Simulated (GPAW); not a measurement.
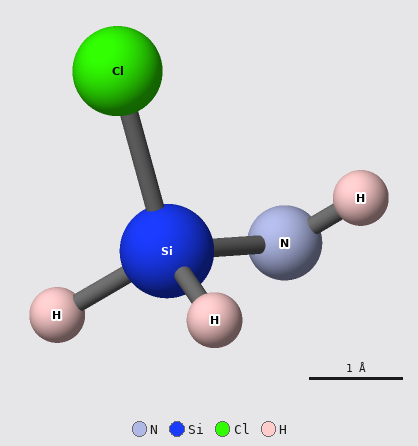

*The input geometry (ball-and-stick view, seen at a tilt).*

SiNH₃Cl: geometry relaxation (part 1 of 5)

- system: SiNH₃Cl, multiplicity 2
- method: BLYP/dzp, UKS, scalar-relativistic datasets (GPAW 26.7.0)

The geometry comes from this level: UFF from SMILES.

### The input (gs_relax.py)
```python
from ase import Atoms
from ase.io import write
from ase.optimize import LBFGS
from gpaw import GPAW, setup_paths
from gpaw.atom.configurations import parameters
from gpaw.atom.generator import Generator
from rdkit import Chem
from rdkit.Chem import AllChem

# Geometry
rd = Chem.AddHs(Chem.MolFromSmiles("[NH][SiH2]Cl"))
AllChem.EmbedMolecule(rd, randomSeed=281)
AllChem.UFFOptimizeMolecule(rd)
atoms = Atoms([a.GetSymbol() for a in rd.GetAtoms()], positions=rd.GetConformer().GetPositions())
write("start.xyz", atoms)
atoms.center(vacuum=4.5)
atoms.set_initial_magnetic_moments([1.0, 0.0, 0.0, 0.0, 0.0, 0.0])

# Generate the setups first
for symbol in ["Cl", "H", "N", "Si"]:
    Generator(symbol, xcname="BLYP", scalarrel=True, nofiles=True, txt=None).run(**parameters[symbol])
setup_paths.insert(0, ".")

# DFT calculator
calc = GPAW(mode="lcao",
            basis="dzp",
            h=0.2,
            xc="BLYP",
            occupations={"name": "fermi-dirac", "width": 0.01, "fixmagmom": True},
            maxiter=100,
            symmetry="off",
            txt="-")
atoms.calc = calc

opt = LBFGS(atoms, trajectory="gs.traj")
converged = opt.run(fmax=0.01, steps=100)
print("Converged:", converged)
print(f"Final energy = {atoms.get_potential_energy():.5f} eV")
write("relaxed.xyz", atoms)
```

Hardware: 1 thread of Intel Xeon (Granite Rapids), 32 GiB of memory available, shared host.

Launched with:
```bash
OMP_NUM_THREADS=1 python gs_relax.py
```

### The program's output
```
__  _  _
 | _ |_)|_||  |
 |__||  | ||/\| - 26.7.0

units:  Angstrom and eV
cores:  1
OpenMP: False

Versions:
  Python: 3.12.14
  ASE:    3.29.0
  Numpy:  2.5.5
  Scipy:  1.18.1
  Libxc:  7.0.0

        _gpaw.cpython-312-x86_64-linux-gnu.so

Input parameters:
  mode=LCAO(),
  basis={'default': 'dzp'},
  h=0.2,
  maxiter=100,
  occupations=Occupations(name='fermi-dirac', width=0.01, fixmagmom=True),
  symmetry=Symmetry(point_group=False, time_reversal=False),
  xc=XC(name='BLYP')
        .-----------------------------.
       /|                             |
      / |                             |
     /  |                             |
    /   |                             |
   /    |                             |
  /     |                             |
 *      |                             |
 |      |                             |
 |      |                             |
 |      |        Hl                   |
 |      |        Si    H              |
 |      |             N               |
 |      |      H                      |
 |      .-----------------------------.
 |     /                             /
 |    /                             /
 |   /                             /
 |  /                             /
 | /                             /
 |/                             /
 *-----------------------------*

Atoms  # Å, Bohr magnetons
|   | symbol |        x |        y |        z |    initial magnetic moments |
|---|--------|----------|----------|----------|-----------------------------|
| 0 |      N | 7.064397 | 5.129328 | 4.876107 | ( 0.0000,  0.0000,  1.0000) |
| 1 |     Si | 5.354330 | 5.331589 | 5.360693 | ( 0.0000,  0.0000,  0.0000) |
| 2 |     Cl | 4.802889 | 7.341405 | 5.157294 | ( 0.0000,  0.0000,  0.0000) |
| 3 |      H | 7.631640 | 5.726115 | 5.518672 | ( 0.0000,  0.0000,  0.0000) |
| 4 |      H | 4.500000 | 4.500000 | 4.500000 | ( 0.0000,  0.0000,  0.0000) |
| 5 |      H | 5.189324 | 4.917055 | 6.761925 | ( 0.0000,  0.0000,  0.0000) |

Unit cell  # Å
| periodic |         x |         y |         z |   lengths |    angles |
|----------|-----------|-----------|-----------|-----------|-----------|
|       no | 12.131640 |  0.000000 |  0.000000 | 12.131640 | 90.000000 |
|       no |  0.000000 | 11.841405 |  0.000000 | 11.841405 | 90.000000 |
|       no |  0.000000 |  0.000000 | 11.261925 | 11.261925 | 90.000000 |

Number of symmetries: 1
Symmetry operations  # r_c * U_cc + t_c -> r_c
|   | kind |            matrix            |
|---|------|------------------------------|
| 0 |  E   |  1, 0, 0,  0, 1, 0,  0, 0, 1 |

BZ-sampling:
  Number of BZ points: 1
  Number of IBZ points: 1

  Monkhorst-Pack size: [1, 1, 1]
  Monkhorst-Pack shift: [0, 0, 0]

K-points  # in reciprocal-cell coordinates
|   |                                coordinates |     weight |
|---|--------------------------------------------|------------|
| 0 | (  0.00000000,   0.00000000,   0.00000000) | 1.00000000 |

basis functions: 54
Spin-components: 2 (collinear spins)
Bands:           15
Projectors:      24
Spin-degeneracy: 1
Datatype:        <class 'float'>

  Storage: CPU
  Wave functions: 12_960 bytes (12_960 per core)

Parallelization:
  kpt:    1
  domain: 1
  band:   1

Density:
  Valence electrons: 19.0
  Components: 2
  Grid points: [60 60 56]
  Charge: 0.0  # |e|

Potential:
  Grid points: [60 60 56]

species:
  N:
    name:    Nitrogen
    Z:       7.0
    valence: 5
    core:    2
    charge:  0.0  # [|e|]
    file:    N.BLYP
    compensation charges:
      type: gauss
      rc: 0.18  # [Å]
      lmax: 2
    cutoffs:
      filter: 1.11  # [Å]
      core: 0.96  # [Å]
    projectors
    | kind |    occ | energy [eV] | rcut [Å] |
    |------|--------|-------------|----------|
    |   2s |  2.000 |     -18.447 |    0.603 |
    |   2p |  3.000 |      -7.063 |    0.529 |
    |    s |        |       8.764 |    0.603 |
    |    p |        |      20.148 |    0.529 |
    |    d |        |       0.000 |    0.577 |

    LCAO basis set for N:
      Name: dzp
      File: N.dzp.basis.gz
      Number of radial functions: 5
      Number of spherical harmonics: 13
        l=0, rc=4.8594 Bohr: 2s-sz confined orbital
        l=1, rc=6.0625 Bohr: 2p-sz confined orbital
        l=0, rc=2.6094 Bohr: 2s-dz split-valence wave
        l=1, rc=3.2656 Bohr: 2p-dz split-valence wave
        l=2, rc=6.0625 Bohr: d-type Gaussian polarization
      Number of RI-basis functions 0

  Si:
    name:    Silicon
    Z:       14.0
    valence: 4
    core:    10
    charge:  0.0  # [|e|]
    file:    Si.BLYP
    compensation charges:
      type: gauss
      rc: 0.33  # [Å]
      lmax: 2
    cutoffs:
      filter: 1.86  # [Å]
      core: 2.06  # [Å]
    projectors
    | kind |    occ | energy [eV] | rcut [Å] |
    |------|--------|-------------|----------|
    |   3s |  2.000 |     -10.683 |    1.058 |
    |   3p |  2.000 |      -3.928 |    1.058 |
    |    s |        |      16.528 |    1.058 |
    |    p |        |      23.284 |    1.058 |
    |    d |        |       0.000 |    1.058 |

    LCAO basis set for Si:
      Name: dzp
      File: Si.dzp.basis.gz
      Number of radial functions: 5
      Number of spherical harmonics: 13
        l=0, rc=6.8594 Bohr: 3s-sz confined orbital
        l=1, rc=9.0625 Bohr: 3p-sz confined orbital
        l=0, rc=3.8906 Bohr: 3s-dz split-valence wave
        l=1, rc=5.2344 Bohr: 3p-dz split-valence wave
        l=2, rc=9.0625 Bohr: d-type Gaussian polarization
      Number of RI-basis functions 0

  Cl:
    name:    Chlorine
    Z:       17.0
    valence: 7
    core:    10
    charge:  0.0  # [|e|]
    file:    Cl.BLYP
    compensation charges:
      type: gauss
      rc: 0.25  # [Å]
      lmax: 2
    cutoffs:
      filter: 1.40  # [Å]
      core: 1.49  # [Å]
    projectors
    | kind |    occ | energy [eV] | rcut [Å] |
    |------|--------|-------------|----------|
    |   3s |  2.000 |     -20.540 |    0.794 |
    |   3p |  5.000 |      -8.459 |    0.794 |
    |    s |        |       6.672 |    0.794 |
    |    p |        |      18.752 |    0.794 |
    |    d |        |       0.000 |    0.794 |

    LCAO basis set for Cl:
      Name: dzp
      File: Cl.dzp.basis.gz
      Number of radial functions: 5
      Number of spherical harmonics: 13
        l=0, rc=5.1719 Bohr: 3s-sz confined orbital
        l=1, rc=6.2656 Bohr: 3p-sz confined orbital
        l=0, rc=2.8281 Bohr: 3s-dz split-valence wave
        l=1, rc=3.5156 Bohr: 3p-dz split-valence wave
        l=2, rc=6.2656 Bohr: d-type Gaussian polarization
      Number of RI-basis functions 0

  H:
    name:    Hydrogen
    Z:       1.0
    valence: 1
    core:    0
    charge:  0.0  # [|e|]
    file:    H.BLYP
    compensation charges:
      type: gauss
      rc: 0.15  # [Å]
      lmax: 2
    cutoffs:
      filter: 0.85  # [Å]
      core: 0.53  # [Å]
    projectors
    | kind |    occ | energy [eV] | rcut [Å] |
    |------|--------|-------------|----------|
    |   1s |  1.000 |      -6.535 |    0.476 |
    |    s |        |      20.676 |    0.476 |
    |    p |        |       0.000 |    0.476 |

    LCAO basis set for H:
      Name: dzp
      File: H.dzp.basis.gz
      Number of radial functions: 3
      Number of spherical harmonics: 5
        l=0, rc=6.4219 Bohr: 1s-sz confined orbital
        l=0, rc=3.6094 Bohr: 1s-dz split-valence wave
        l=1, rc=6.4219 Bohr: p-type Gaussian polarization
      Number of RI-basis functions 0

Reference energy: -21972.337568  # eV

eigensolver:
  <gpaw.new.lcao.eigensolver.LCAOEigensolver object at 0x76ce1bea0dd0>
density mixing:
  MSR1-Mixer
  Pratt-step length: 0.05
  Maximum mixing coefficient: 0.75
  Old densities: 10
  SVD Regularization: 0.005
  Good broyden scale: 1.0
  Trust region scale: 1.0
  Backstep threshold: 4.0
  History deletion threshold: 6.0
  Fourier metric: weight=20.0, sigma=0.015

occupation numbers:
  Fixed magnetic moment: 1.000
  Fermi-Dirac:
    width: 0.0100  # eV

FastPoissonSolver using
    Stencil: 6*3+1=19 point O(h^6) finite-difference Laplacian
    FFT axes: []
    FST axes: [np.int64(2), np.int64(0), np.int64(1)]

xc functional:
  name: BLYP with 2 nearest neighbor stencil
interpolation: tri-quintic # 5. degree polynomial

        .-----------------------------.
       /|                             |
      / |                             |
     /  |                             |
    /   |                             |
   /    |                             |
  /     |                             |
 *      |                             |
 |      |                             |
 |      |                             |
 |      |        Hl                   |
 |      |        Si    H              |
 |      |             N               |
 |      |      H                      |
 |      .-----------------------------.
 |     /                             /
 |    /                             /
 |   /                             /
 |  /                             /
 | /                             /
 |/                             /
 *-----------------------------*

Atoms  # Å, Bohr magnetons
|   | symbol |        x |        y |        z |    initial magnetic moments |
|---|--------|----------|----------|----------|-----------------------------|
| 0 |      N | 7.064397 | 5.129328 | 4.876107 | ( 0.0000,  0.0000,  1.0000) |
| 1 |     Si | 5.354330 | 5.331589 | 5.360693 | ( 0.0000,  0.0000,  0.0000) |
| 2 |     Cl | 4.802889 | 7.341405 | 5.157294 | ( 0.0000,  0.0000,  0.0000) |
| 3 |      H | 7.631640 | 5.726115 | 5.518672 | ( 0.0000,  0.0000,  0.0000) |
| 4 |      H | 4.500000 | 4.500000 | 4.500000 | ( 0.0000,  0.0000,  0.0000) |
| 5 |      H | 5.189324 | 4.917055 | 6.761925 | ( 0.0000,  0.0000,  0.0000) |

Unit cell  # Å
| periodic |         x |         y |         z |   lengths |    angles |
|----------|-----------|-----------|-----------|-----------|-----------|
|       no | 12.131640 |  0.000000 |  0.000000 | 12.131640 | 90.000000 |
|       no |  0.000000 | 11.841405 |  0.000000 | 11.841405 | 90.000000 |
|       no |  0.000000 |  0.000000 | 11.261925 | 11.261925 | 90.000000 |

Number of symmetries: 1
Symmetry operations  # r_c * U_cc + t_c -> r_c
|   | kind |            matrix            |
|---|------|------------------------------|
| 0 |  E   |  1, 0, 0,  0, 1, 0,  0, 0, 1 |

BZ-sampling:
  Number of BZ points: 1
  Number of IBZ points: 1

  Monkhorst-Pack size: [1, 1, 1]
  Monkhorst-Pack shift: [0, 0, 0]

K-points  # in reciprocal-cell coordinates
|   |                                coordinates |     weight |
|---|--------------------------------------------|------------|
| 0 | (  0.00000000,   0.00000000,   0.00000000) | 1.00000000 |

basis functions: 54
Spin-components: 2 (collinear spins)
Bands:           15
Projectors:      24
Spin-degeneracy: 1
Datatype:        <class 'float'>

  Storage: CPU
  Wave functions: 12_960 bytes (12_960 per core)

Parallelization:
  kpt:    1
  domain: 1
  band:   1

Density:
  Valence electrons: 19.0
  Components: 2
  Grid points: [60 60 56]
  Charge: 0.0  # |e|

Potential:
  Grid points: [60 60 56]

species:
  N:
    name:    Nitrogen
    Z:       7.0
    valence: 5
    core:    2
    charge:  0.0  # [|e|]
    file:    N.BLYP
    compensation charges:
      type: gauss
      rc: 0.18  # [Å]
      lmax: 2
    cutoffs:
      filter: 1.11  # [Å]
      core: 0.96  # [Å]
    projectors
    | kind |    occ | energy [eV] | rcut [Å] |
    |------|--------|-------------|----------|
    |   2s |  2.000 |     -18.447 |    0.603 |
    |   2p |  3.000 |      -7.063 |    0.529 |
    |    s |        |       8.764 |    0.603 |
    |    p |        |      20.148 |    0.529 |
    |    d |        |       0.000 |    0.577 |

    LCAO basis set for N:
      Name: dzp
      File: N.dzp.basis.gz
      Number of radial functions: 5
      Number of spherical harmonics: 13
        l=0, rc=4.8594 Bohr: 2s-sz confined orbital
        l=1, rc=6.0625 Bohr: 2p-sz confined orbital
        l=0, rc=2.6094 Bohr: 2s-dz split-valence wave
        l=1, rc=3.2656 Bohr: 2p-dz split-valence wave
        l=2, rc=6.0625 Bohr: d-type Gaussian polarization
      Number of RI-basis functions 0

  Si:
    name:    Silicon
    Z:       14.0
    valence: 4
    core:    10
    charge:  0.0  # [|e|]
    file:    Si.BLYP
    compensation charges:
      type: gauss
      rc: 0.33  # [Å]
      lmax: 2
    cutoffs:
      filter: 1.86  # [Å]
      core: 2.06  # [Å]
    projectors
    | kind |    occ | energy [eV] | rcut [Å] |
    |------|--------|-------------|----------|
    |   3s |  2.000 |     -10.683 |    1.058 |
    |   3p |  2.000 |      -3.928 |    1.058 |
    |    s |        |      16.528 |    1.058 |
    |    p |        |      23.284 |    1.058 |
    |    d |        |       0.000 |    1.058 |

    LCAO basis set for Si:
      Name: dzp
      File: Si.dzp.basis.gz
      Number of radial functions: 5
      Number of spherical harmonics: 13
        l=0, rc=6.8594 Bohr: 3s-sz confined orbital
        l=1, rc=9.0625 Bohr: 3p-sz confined orbital
        l=0, rc=3.8906 Bohr: 3s-dz split-valence wave
        l=1, rc=5.2344 Bohr: 3p-dz split-valence wave
        l=2, rc=9.0625 Bohr: d-type Gaussian polarization
      Number of RI-basis functions 0

  Cl:
    name:    Chlorine
    Z:       17.0
    valence: 7
    core:    10
    charge:  0.0  # [|e|]
    file:    Cl.BLYP
    compensation charges:
      type: gauss
      rc: 0.25  # [Å]
      lmax: 2
    cutoffs:
      filter: 1.40  # [Å]
      core: 1.49  # [Å]
    projectors
    | kind |    occ | energy [eV] | rcut [Å] |
    |------|--------|-------------|----------|
    |   3s |  2.000 |     -20.540 |    0.794 |
    |   3p |  5.000 |      -8.459 |    0.794 |
    |    s |        |       6.672 |    0.794 |
    |    p |        |      18.752 |    0.794 |
    |    d |        |       0.000 |    0.794 |

    LCAO basis set for Cl:
      Name: dzp
      File: Cl.dzp.basis.gz
      Number of radial functions: 5
      Number of spherical harmonics: 13
        l=0, rc=5.1719 Bohr: 3s-sz confined orbital
        l=1, rc=6.2656 Bohr: 3p-sz confined orbital
        l=0, rc=2.8281 Bohr: 3s-dz split-valence wave
        l=1, rc=3.5156 Bohr: 3p-dz split-valence wave
        l=2, rc=6.2656 Bohr: d-type Gaussian polarization
      Number of RI-basis functions 0

  H:
    name:    Hydrogen
    Z:       1.0
    valence: 1
    core:    0
    charge:  0.0  # [|e|]
    file:    H.BLYP
    compensation charges:
      type: gauss
      rc: 0.15  # [Å]
      lmax: 2
    cutoffs:
      filter: 0.85  # [Å]
      core: 0.53  # [Å]
    projectors
    | kind |    occ | energy [eV] | rcut [Å] |
    |------|--------|-------------|----------|
    |   1s |  1.000 |      -6.535 |    0.476 |
    |    s |        |      20.676 |    0.476 |
    |    p |        |       0.000 |    0.476 |

    LCAO basis set for H:
      Name: dzp
      File: H.dzp.basis.gz
      Number of radial functions: 3
      Number of spherical harmonics: 5
        l=0, rc=6.4219 Bohr: 1s-sz confined orbital
        l=0, rc=3.6094 Bohr: 1s-dz split-valence wave
        l=1, rc=6.4219 Bohr: p-type Gaussian polarization
      Number of RI-basis functions 0
```

The GPAW run behind this (6 atoms in its input) needed 6.3 min of wall time on one thread of Intel Xeon 6975P-C (Granite Rapids). The machine was shared, so the time is rough.
